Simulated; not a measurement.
## Electronic structure of CH4OSeSi (SMILES O=C([SiH3])[SeH]) in real space

| atom | x (Å) | y (Å) | z (Å) |
| --- | --- | --- | --- |
| O | 1.4645 | -0.8964 | 1.3080 |
| C | 0.5455 | -0.7479 | 0.5353 |
| Si | 0.0686 | 1.0212 | -0.1090 |
| Se | -0.4984 | -2.3224 | -0.0906 |
| H | -1.0886 | 0.9695 | -1.0657 |
| H | -0.2813 | 1.8464 | 1.0955 |
| H | 1.2851 | 1.5860 | -0.7835 |
| H | -1.4033 | -1.5135 | -0.9458 |

The calculation used RKS PBE-D4/def2-SVP.

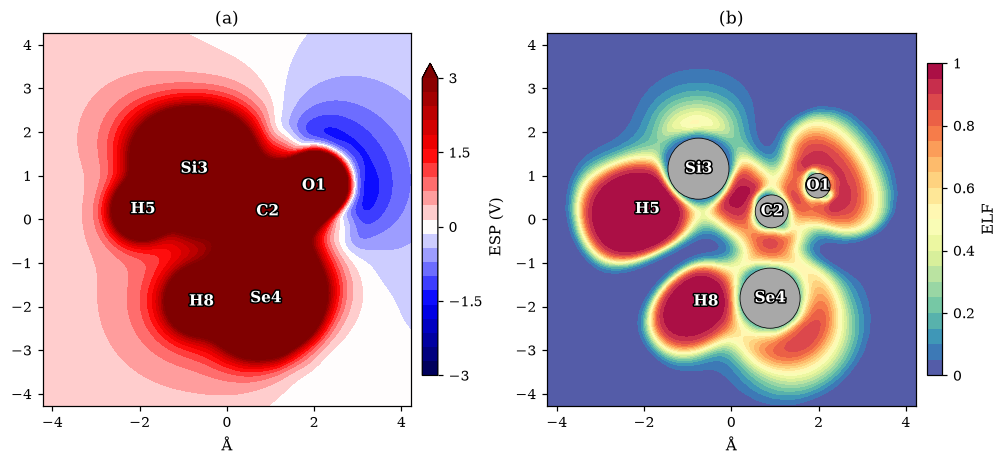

Figure 1. (a) electrostatic potential; (b) electron localisation function on the plane of atoms O1, C2 and Si3. Grey discs cover the atomic cores in the ELF map.

Question: Describe what can be read from this map.

Answer: The section cuts through O, C, Si, Se and H sites. C–O (1.21 Å): the ELF peaks at about 0.85 between the atoms (a short, multiple covalent bond). C–Si (1.94 Å): the ELF peaks at about 1 between the atoms; localised, covalent bonding. C–Se (1.99 Å): the ELF peaks at about 0.85 between the atoms (a covalent bond). Se–H (1.48 Å): the ELF climbs to about 1 towards the hydrogen, as it does in any bond to H. Si–H (1.50 Å): the ELF climbs to about 1 towards the hydrogen. The ELF also peaks beside Se4 and O1, away from the bonds: lone-pair regions. In this plane, outside the dense part of the molecule, the potential is most negative (−1.4 V) near O1.

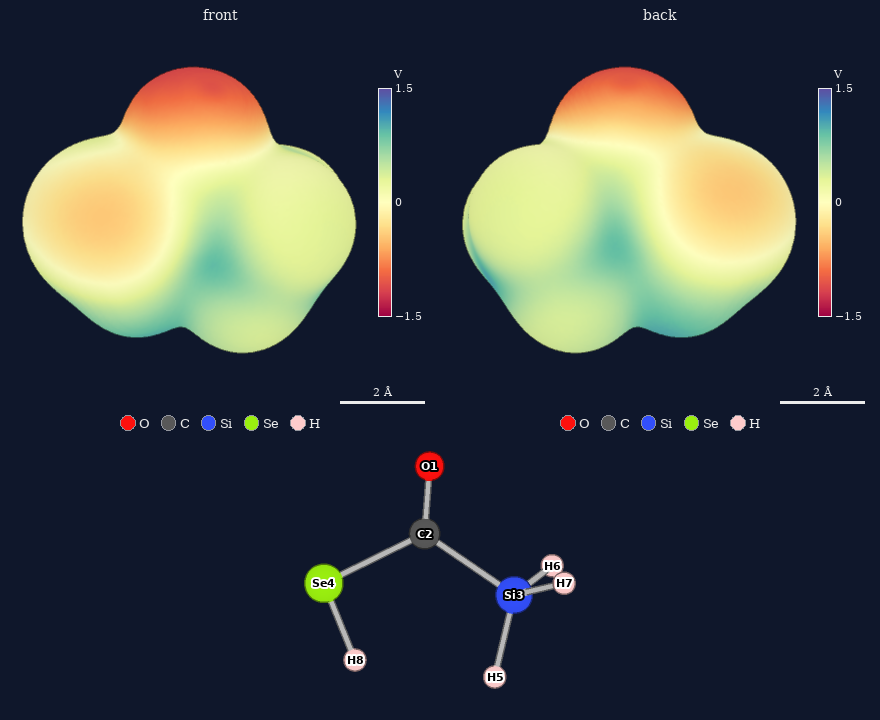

Figure 2. The molecular electrostatic potential painted on the density surface at 0.001 e/bohr³, seen from the front and from behind; the colour scale runs from red (negative) to blue (positive). The bare structure is drawn below in the same view.

Question: Describe the electrostatic potential map.

Answer: The most negative region (about −1.1 V) lies over O1, the most positive (about +1.0 V) over Si3 and H8. O1 is a likely acceptor of a hydrogen bond.

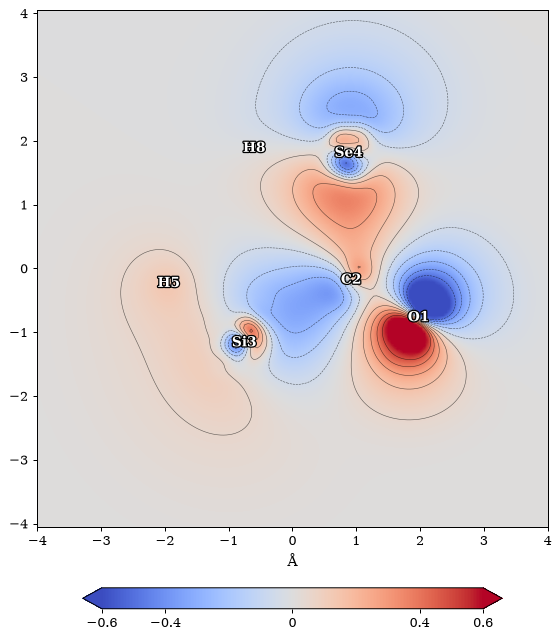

Figure 3. One frontier orbital on the plane of atoms C2, Si3 and H5 (values in Å⁻³ᐟ²; the overall sign is arbitrary).

Question: Which orbital is it: HOMO or LUMO?

Answer: The HOMO, at −5.86 eV. It lies mainly on O1 (about 45 %), Se4 (about 25 %), C2 (about 15 %) and Si3 (about 10 %).

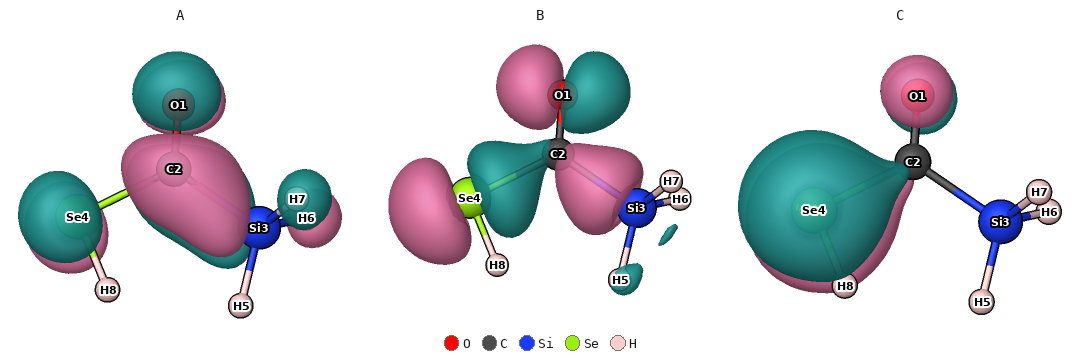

Figure 4. Three frontier orbitals at ±0.1 Å⁻³ᐟ² (teal and pink are the two phases), in no order.

Question: Order the three orbitals by energy and name them.

Answer: C is the HOMO−1 (−6.20 eV). It lies mainly on Se4 (about 80 %) and O1 (about 10 %); largely a lone pair of Se4. B is the HOMO (−5.86 eV). It lies mainly on O1 (about 45 %), Se4 (about 25 %), C2 (about 15 %) and Si3 (about 10 %). A is the LUMO (−2.48 eV). Its weight (Hirshfeld) is mainly on C2 (about 40 %), O1 (about 30 %), Se4 (about 15 %) and Si3 (about 15 %); π-antibonding (π*) across C2–O1.

Question: What is the HOMO–LUMO gap?

Answer: 3.38 eV between the orbital energies.

Run time: the PBE-D4/def2-SVP relaxation behind this (8 atoms in its input) took 27 s of wall time on 2 threads of Intel Xeon Platinum 8488C (Sapphire Rapids), with a peak memory of 0.17 GiB. Launch command: `dft run input.yaml --threads 2 --pin off --max-ram 3072MiB --backend cpu --events-out ev --progress --plain --runs-dir out`. The host was shared, so the time is rough. The program was a development build.
